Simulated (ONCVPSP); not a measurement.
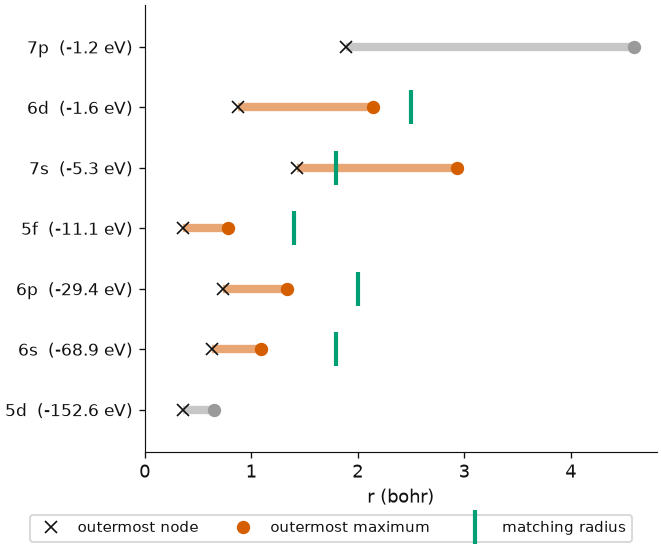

Outer shells of the all-electron reference atom: each bar runs from the outermost node (or the nucleus) to the outermost maximum of u(r); the tick is the radius chosen for the pseudo-wave. Shells without a tick have no pseudo-wave of their own. Levels, nodes and maxima are from ld1.x, scalar-relativistic.

- Radii against the shells: 6s: 1.80 bohr, outside the maximum; 6p: 2.00 bohr, outside the maximum; 5f: 1.40 bohr, outside the maximum; 7s: 1.80 bohr, between node and maximum; 6d: 2.50 bohr, outside the maximum.

Pseudopotential generation, with input and output: No

System: nobelium (No, Z = 102), core [Xe] 4f14 5d10, reference valence 5f13 6s2 6p6 6d1 7s2, valence charge 24.
Method: ONCV potential, LDA (Perdew-Wang 92), scalar-relativistic, made with ONCVPSP 4.0.1.

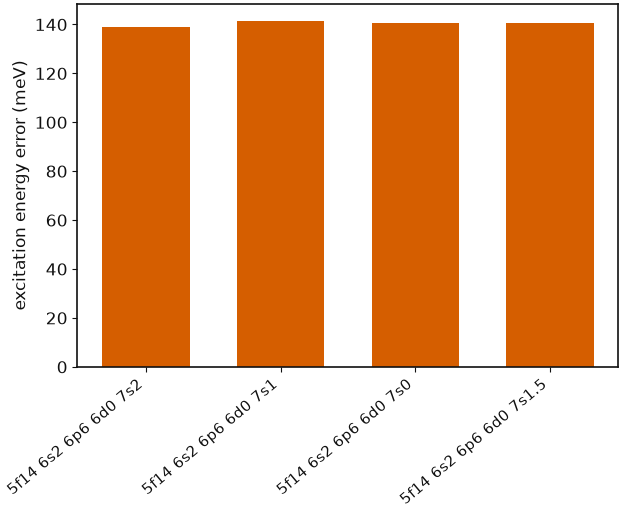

Errors, all-electron minus pseudo, of the energies of valence configurations relative to the unpolarised reference 5f13 6s2 6p6 6d1 7s2.

- Worst configuration: 5f14 6s2 6p6 6d0 7s1 (charge +1): the error is +141 meV on an all-electron energy of -0.47 eV relative to the reference, or 30 %.
- Errors in meV: 5f14 6s2 6p6 6d0 7s2: +139; 5f14 6s2 6p6 6d0 7s1: +141; 5f14 6s2 6p6 6d0 7s0: +140; 5f14 6s2 6p6 6d0 7s1.5: +141. The potential isn't sound: its ghost test gives GHOST(-) flagged for s at -66.9 eV; GHOST(+) flagged for p at -19.2 eV, d at 164.5 eV.

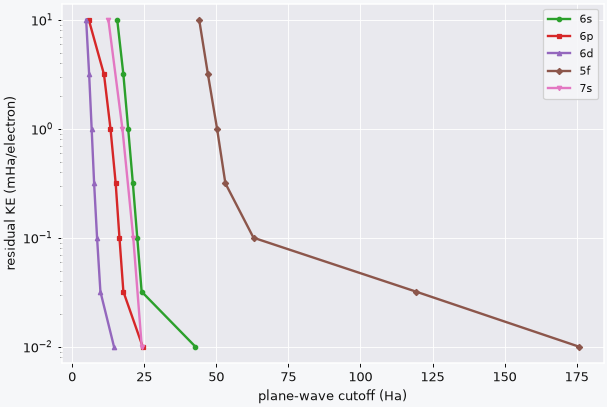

Residual kinetic energy of the pseudo-waves (the first of each channel, and further valence shells) beyond the plane-wave cutoff, as the generator prints it.

- Cutoffs for the occupied states: 50 Ha for 1 mHa and 63 Ha for 0.1 mHa per electron. The first is set by 5f.
- Cutoffs for 1 mHa per electron: 5f: 50 Ha; 6s: 19 Ha; 7s: 17 Ha; 6p: 13 Ha; 6d: 6.8 Ha.
- Hardest wave at 1 mHa per electron: 5f, with rc = 1.40 bohr and qcut = 10.5 1/bohr. The optimisation minimises, but can't always remove, the kinetic energy above qcut²/2 = 55.1 Ha, and a larger rc would as a rule soften the wave at some cost in transferability.

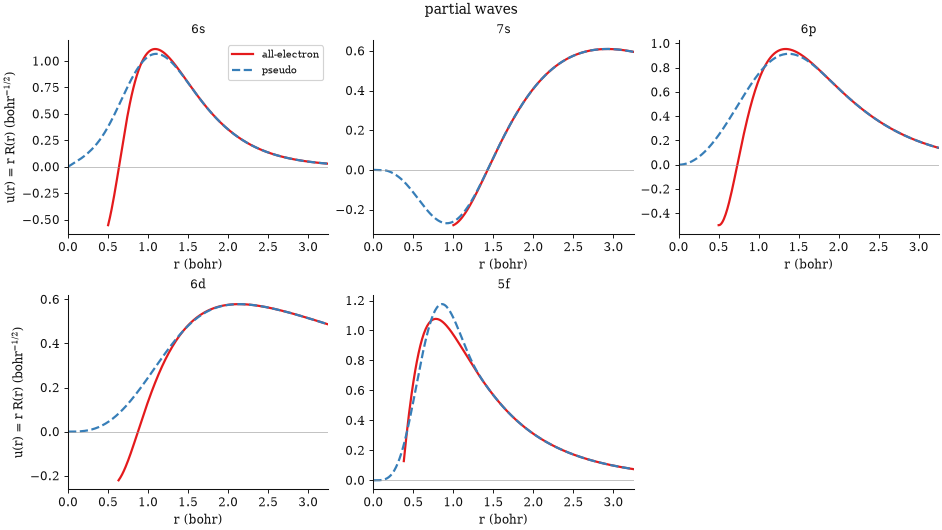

Partial waves u(r) = r R(r), all-electron (solid) and pseudo (dashed). The innermost oscillations of some all-electron curves aren't drawn. Reference configuration 5f13 6s2 6p6 6d1 7s2.

- Matching radii: 6s at 1.80 bohr; 7s at 1.80 bohr; 6p at 2.00 bohr; 6d at 2.50 bohr; 5f at 1.40 bohr. The curves merge smoothly, so the plot gives these only roughly.
- Nodes of the pseudo-waves: 6s has no node; 7s has a node at about 1.4 bohr; 6p has no node; 6d has no node; 5f has no node. A node in 7s is expected, since a lower shell of the same l is also in the valence and the two must stay orthogonal.
- Cutoffs needed: 50 Ha (loose) and 63 Ha (tight), as the cutoffs at which the residual kinetic energy of the hardest occupied pseudo-wave falls to 1 and 0.1 mHa per electron.

Input and output of the run follow.

**The input**
```
# ATOM AND REFERENCE CONFIGURATION
# atsym  z   nc   nv     iexc    psfile
  No 102.00   13    5  -001012      upf
#
#   n    l    f
    1    0    2.00
    2    0    2.00
    2    1    6.00
    3    0    2.00
    3    1    6.00
    3    2   10.00
    4    0    2.00
    4    1    6.00
    4    2   10.00
    4    3   14.00
    5    0    2.00
    5    1    6.00
    5    2   10.00
    5    3   13.00
    6    0    2.00
    6    1    6.00
    6    2    1.00
    7    0    2.00
#
# PSEUDOPOTENTIAL AND OPTIMIZATION
# lmax
    3
#
#   l,   rc,      ep,       ncon, nbas, qcut
    0    1.80    0.00    5   10    7.00
    1    2.00    0.00    4    8    6.10
    2    2.50    0.00    4    7    4.20
    3    1.40    0.00    3    7   10.50
#
# LOCAL POTENTIAL
# lloc, lpopt,  rc(5),   dvloc0
    4    5    1.10    4.00
#
# VANDERBILT-KLEINMAN-BYLANDER PROJECTORs
# l, nproj, debl
    0    3    3.30
    1    1    3.40
    2    2    2.40
    3    2    3.20
#
# MODEL CORE CHARGE
# icmod, fcfact, rcfact
    0    0.00    0.00
#
# LOG DERIVATIVE ANALYSIS
# epsh1, epsh2, depsh
   -4.00    5.00    0.02
#
# OUTPUT GRID
# rlmax, drl
    6.00    0.01
#
# TEST CONFIGURATIONS
# ncnf
    4
# nvcnf
#   n    l    f
    5
    5    3   14.00
    6    0    2.00
    6    1    6.00
    6    2    0.00
    7    0    2.00
#
    5
    5    3   14.00
    6    0    2.00
    6    1    6.00
    6    2    0.00
    7    0    1.00
#
    5
    5    3   14.00
    6    0    2.00
    6    1    6.00
    6    2    0.00
    7    0    0.00
#
    5
    5    3   14.00
    6    0    2.00
    6    1    6.00
    6    2    0.00
    7    0    1.50
#
```

Command:
```bash
oncvpsp.x < No.dat > No.out
```

**The program's output (extracts)**
```
ONCVPSP  (Optimized Norm-Conservinng Vanderbilt PSeudopotential)
scalar-relativistic version 4.0.1

#   n    l    f        energy (Ha)
    1    0    2.00    -5.5260542E+03
    2    0    2.00    -1.0767838E+03
    2    1    6.00    -8.5459835E+02
    3    0    2.00    -2.8050088E+02
    3    1    6.00    -2.2033742E+02
    3    2   10.00    -1.7689529E+02
    4    0    2.00    -7.5601393E+01
    4    1    6.00    -5.6073878E+01
    4    2   10.00    -3.9530037E+01
    4    3   14.00    -2.3002757E+01
    5    0    2.00    -1.7660565E+01
    5    1    6.00    -1.1341888E+01
    5    2   10.00    -5.6090963E+00
    5    3   13.00    -4.0918098E-01
    6    0    2.00    -2.5337939E+00
    6    1    6.00    -1.0817945E+00
    6    2    1.00    -5.7850751E-02
    7    0    2.00    -1.9333132E-01

Reference configufation results
  iterations    32
  all-electron total energy (Ha)   -3.65745895D+04

Begin loop to  construct optimized pseudo wave functions
and semi-local pseudopoentials for all angular momenta

   Wellstate for l =  0  n =  9
     eigenvalue =   3.1067
     asymptotic potential =   3.6067
     half-point radius =  3.6874

Calculating optimized projector #   1

 for l=   0

    Fraction of norm inside rc  0.933894
    Optimizing pswf for qcut=   7.01 a_B^-1,  ecut=  24.57 Ha
    Residual kinetic energy error=  2.25D-05 Ha

    Energy error per electron        Cutoff
         Ha          eV             Ha
         0.01000     0.27211       15.65
         0.00100     0.02721       19.45
         0.00010     0.00272       22.60
         0.00001     0.00027       42.76

Calculating optimized projector #   2

 for l=   0

    Fraction of norm inside rc  0.051327
    Optimizing pswf for qcut=   7.01 a_B^-1,  ecut=  24.57 Ha
    Residual kinetic energy error=  7.36D-06 Ha

    Energy error per electron        Cutoff
         Ha          eV             Ha
         0.01000     0.27211       12.59
         0.00100     0.02721       17.45
         0.00010     0.00272       21.21
         0.00001     0.00027       24.16

Calculating optimized projector #   3

 for l=   0

    Fraction of norm inside rc  0.095897
    Optimizing pswf for qcut=   7.01 a_B^-1,  ecut=  24.57 Ha
    Residual kinetic energy error=  7.44D-05 Ha

    Energy error per electron        Cutoff
         Ha          eV             Ha
         0.01000     0.27211       16.33
         0.00100     0.02721       20.79
         0.00010     0.00272       24.14
         0.00001     0.00027       37.30

Calculating optimized projector #   1

 for l=   1

    Fraction of norm inside rc  0.830062
    Optimizing pswf for qcut=   6.10 a_B^-1,  ecut=  18.62 Ha
    Residual kinetic energy error=  1.80D-05 Ha

    Energy error per electron        Cutoff
         Ha          eV             Ha
         0.01000     0.27211        5.80
         0.00100     0.02721       13.31
         0.00010     0.00272       16.42
         0.00001     0.00027       24.48

   Wellstate for l =  2  n =  8
     eigenvalue =   2.3421
     asymptotic potential =   2.8421
     half-point radius =  4.0533

Calculating optimized projector #   1

 for l=   2

    Fraction of norm inside rc  0.393293
    Optimizing pswf for qcut=   4.20 a_B^-1,  ecut=   8.84 Ha
    Residual kinetic energy error=  5.69D-05 Ha

    Energy error per electron        Cutoff
         Ha          eV             Ha
         0.01000     0.27211        4.87
         0.00100     0.02721        6.78
         0.00010     0.00272        8.66
         0.00001     0.00027       14.52

Calculating optimized projector #   2

 for l=   2

    Fraction of norm inside rc  0.204311
    Optimizing pswf for qcut=   4.20 a_B^-1,  ecut=   8.84 Ha
    Residual kinetic energy error=  7.94D-04 Ha

    Energy error per electron        Cutoff
         Ha          eV             Ha
         0.01000     0.27211        6.68
         0.00100     0.02721        8.64
         0.00010     0.00272       15.32
         0.00001     0.00027       23.64

   Wellstate for l =  3  n =  7
     eigenvalue =   2.7908
     asymptotic potential =   3.2908
     half-point radius =  3.2669

Calculating optimized projector #   1

 for l=   3

    Fraction of norm inside rc  0.828714
    Optimizing pswf for qcut=  10.50 a_B^-1,  ecut=  55.14 Ha
    Residual kinetic energy error=  1.45D-04 Ha

    Energy error per electron        Cutoff
         Ha          eV             Ha
         0.01000     0.27211       44.08
         0.00100     0.02721       50.28
         0.00010     0.00272       62.91
         0.00001     0.00027      175.80

Calculating optimized projector #   2

 for l=   3

    Fraction of norm inside rc  0.069444
    Optimizing pswf for qcut=  10.50 a_B^-1,  ecut=  55.14 Ha
    Residual kinetic energy error=  2.31D-04 Ha

    Energy error per electron        Cutoff
         Ha          eV             Ha
         0.01000     0.27211       43.03
         0.00100     0.02721       50.87
         0.00010     0.00272       67.66
         0.00001     0.00027      141.68

Construct Vanderbilt / Kleinmman-Bylander projectors

B matrix Hermiticity error, ll=   0
   1   2    3.2091E-04
   1   3    9.0007E-04
   2   3   -1.8353E-04

  Orthonormal projector coefficients  1.8597E+01  3.4931E+00  4.2300E-01

B matrix Hermiticity error, ll=   2
   1   2   -1.5517E-04

  Orthonormal projector coefficients  6.9256E+00  6.2962E-01

B matrix Hermiticity error, ll=   3
   1   2   -7.1265E-04

  Orthonormal projector coefficients -6.4654E+00 -2.5467E+00

Pseudoatom total energy -200.662410

Diagnostic tests using Vanderbilt-Kleinman-Bylander pseudopotentials
  1 or more projectors used as specified by nproj input data

   l    rcore       rmatch      e in        delta e   norm test  slope test

   0   1.8106834   1.8656597  -2.5337939  -0.0000704   1.0008463   1.0008180
   0   1.8106834   1.8656597  -0.1933313   0.0000047   1.0000543   1.0000383
   0   1.8106834   1.8656597   3.1066687   0.0000927   1.0003956   1.0003956

   1   2.0045098   2.0653711  -1.0817945  -0.0000028   0.9999960   1.0000037

   2   2.5011139   2.5770532  -0.0578508   0.0000006   1.0000238   1.0000254
   2   2.5011139   2.5770532   2.3421492   0.0000386   1.0002188   1.0002188

   3   1.4000042   1.4425114  -0.4091810  -0.0001559   1.0002354   1.0001326
   3   1.4000042   1.4425114   2.7908190  -0.0000336   1.0006033   1.0006033

 Testing for bound ghosts
   n   l    E NL Schr. Eq   E Basis Diag.   E Cutoff

   1   0       -2.533864       -2.533863    170.97
       0                       -2.457952    170.97  WARNING - GHOST(-)
   2   0       -0.193327       -0.143090    170.97

   2   1       -1.081797       -1.081774     55.58

   3   2       -0.057850       -0.051323     41.13

   4   3       -0.409337       -0.408339    151.42

 Testing for highly-localized positive-energy ghosts
       l    <radius>/rc     E Basis Diag.   E Cutoff

       1        0.283032       -0.706234     55.58  WARNING - GHOST(+)

       2        0.916858        6.046448     41.13  WARNING - GHOST(+)

Test configuration 0

   n   l     f        eae           eps        diff
   1   0  2.0000-5526.05418791
   2   0  2.0000-1076.78377656
   2   1  6.0000 -854.59835245
   3   0  2.0000 -280.50088289
   3   1  6.0000 -220.33741599
   3   2 10.0000 -176.89529206
   4   0  2.0000  -75.60139263
   4   1  6.0000  -56.07387781
   4   2 10.0000  -39.53003653
   4   3 14.0000  -23.00275665
   5   0  2.0000  -17.66056539
   5   1  6.0000  -11.34188815
   5   2 10.0000   -5.60909625
   5   3 13.0000   -0.40918098   -0.40933693   -1.56D-04
   6   0  2.0000   -2.53379393   -2.53386434   -7.04D-05
   6   1  6.0000   -1.08179446   -1.08179723   -2.78D-06
   6   2  1.0000   -0.05785075   -0.05785014    6.16D-07
   7   0  2.0000   -0.19333132   -0.19332663    4.69D-06

    Total energies and differences
      AE_ref= -3.65745895D+04  AE_tst= -3.65745895D+04  dif=  0.00D+00
      PS_ref= -2.00662410D+02  PS_tst= -2.00662410D+02  dif=  7.39D-13
      PSP excitation error= -7.39D-13

Test configuration 1

   n   l     f        eae           eps        diff
   1   0  2.0000-5525.83381941
   2   0  2.0000-1076.55466094
   2   1  6.0000 -854.36950566
   3   0  2.0000 -280.26077495
   3   1  6.0000 -220.09718257
   3   2 10.0000 -176.65552600
   4   0  2.0000  -75.36247391
   4   1  6.0000  -55.83535253
   4   2 10.0000  -39.29153601
   4   3 14.0000  -22.76304460
   5   0  2.0000  -17.42449048
   5   1  6.0000  -11.10955767
   5   2 10.0000   -5.38424631
   5   3 14.0000   -0.21854534   -0.22991734   -1.14D-02
   6   0  2.0000   -2.36382272   -2.36689836   -3.08D-03
   6   1  6.0000   -0.95038470   -0.95054613   -1.61D-04
   7   0  2.0000   -0.15969232   -0.15942796    2.64D-04

    Total energies and differences
      AE_ref= -3.65745895D+04  AE_tst= -3.65748700D+04  dif= -2.81D-01
      PS_ref= -2.00662410D+02  PS_tst= -2.00948080D+02  dif= -2.86D-01
      PSP excitation error=  5.11D-03

Test configuration 2

   n   l     f        eae           eps        diff
   1   0  2.0000-5526.09544946
   2   0  2.0000-1076.81538571
   2   1  6.0000 -854.63022742
   3   0  2.0000 -280.52070838
   3   1  6.0000 -220.35710550
   3   2 10.0000 -176.91546896
   4   0  2.0000  -75.62254103
   4   1  6.0000  -56.09544664
   4   2 10.0000  -39.55162644
   4   3 14.0000  -23.02304513
   5   0  2.0000  -17.68469844
   5   1  6.0000  -11.36996927
   5   2 10.0000   -5.64501572
   5   3 14.0000   -0.47980309   -0.49187087   -1.21D-02
   6   0  2.0000   -2.62662482   -2.63004741   -3.42D-03
   6   1  6.0000   -1.21213447   -1.21250929   -3.75D-04
   7   0  1.0000   -0.37174964   -0.37144913    3.01D-04

    Total energies and differences
      AE_ref= -3.65745895D+04  AE_tst= -3.65746068D+04  dif= -1.73D-02
      PS_ref= -2.00662410D+02  PS_tst= -2.00684953D+02  dif= -2.25D-02
      PSP excitation error=  5.20D-03

Test configuration 3

   n   l     f        eae           eps        diff
   1   0  2.0000-5526.39616157
   2   0  2.0000-1077.11456635
   2   1  6.0000 -854.92939905
   3   0  2.0000 -280.81857478
   3   1  6.0000 -220.65495287
   3   2 10.0000 -177.21334971
   4   0  2.0000  -75.92060708
   4   1  6.0000  -56.39355182
   4   2 10.0000  -39.84972308
   4   3 14.0000  -23.32099571
   5   0  2.0000  -17.98293057
   5   1  6.0000  -11.66850456
   5   2 10.0000   -5.94407943
   5   3 14.0000   -0.77926882   -0.79232789   -1.31D-02
   6   0  2.0000   -2.92843957   -2.93235237   -3.91D-03
   6   1  6.0000   -1.51131072   -1.51199862   -6.88D-04

    Total energies and differences
      AE_ref= -3.65745895D+04  AE_tst= -3.65741216D+04  dif=  4.68D-01
      PS_ref= -2.00662410D+02  PS_tst= -2.00199720D+02  dif=  4.63D-01
      PSP excitation error=  5.16D-03

Test configuration 4

   n   l     f        eae           eps        diff
   1   0  2.0000-5525.95889036
   2   0  2.0000-1076.67935254
   2   1  6.0000 -854.49419644
   3   0  2.0000 -280.38513200
   3   1  6.0000 -220.22153537
   3   2 10.0000 -176.77988728
   4   0  2.0000  -75.48689058
   4   1  6.0000  -55.95978135
   4   2 10.0000  -39.41596359
   4   3 14.0000  -22.88743372
   5   0  2.0000  -17.54897551
   5   1  6.0000  -11.23413336
   5   2 10.0000   -5.50898184
   5   3 14.0000   -0.34353381   -0.35521395   -1.17D-02
   6   0  2.0000   -2.48949386   -2.49272086   -3.23D-03
   6   1  6.0000   -1.07569706   -1.07594778   -2.51D-04
   7   0  1.5000   -0.26226601   -0.26197342    2.93D-04

    Total energies and differences
      AE_ref= -3.65745895D+04  AE_tst= -3.65747649D+04  dif= -1.75D-01
      PS_ref= -2.00662410D+02  PS_tst= -2.00843068D+02  dif= -1.81D-01
      PSP excitation error=  5.17D-03
```

**Key numbers**

- outcome: generated, with a ghost state
- cutoffs needed: 50 Ha and 63 Ha (the cutoffs at which the residual kinetic energy of the hardest occupied pseudo-wave falls to 1 and 0.1 mHa per electron)
- ghost test: GHOST(-) flagged for s at -66.9 eV; GHOST(+) flagged for p at -19.2 eV, d at 164.5 eV
- largest excitation error: +141 meV (all-electron minus pseudo) for 5f14 6s2 6p6 6d0 7s1, out of 4 test configurations
- clearest signs, in the scattering phases, of states that the all-electron atom lacks: p near −0.7 Ha
- range over which the phases arctan(r R′/R) at the test radius agree within 0.05 rad (a looser test near the poles than one of phase shifts): p: up to about -0.8 Ha; d: over the whole range computed; f: over the whole range computed; s: not judged, the stored energies step over a narrow level
- hardware: 1 CPU thread, shared host
- wall time: 7.1 s

**Remarks**

The potential has a bound ghost state, so it can't be used as it stands.
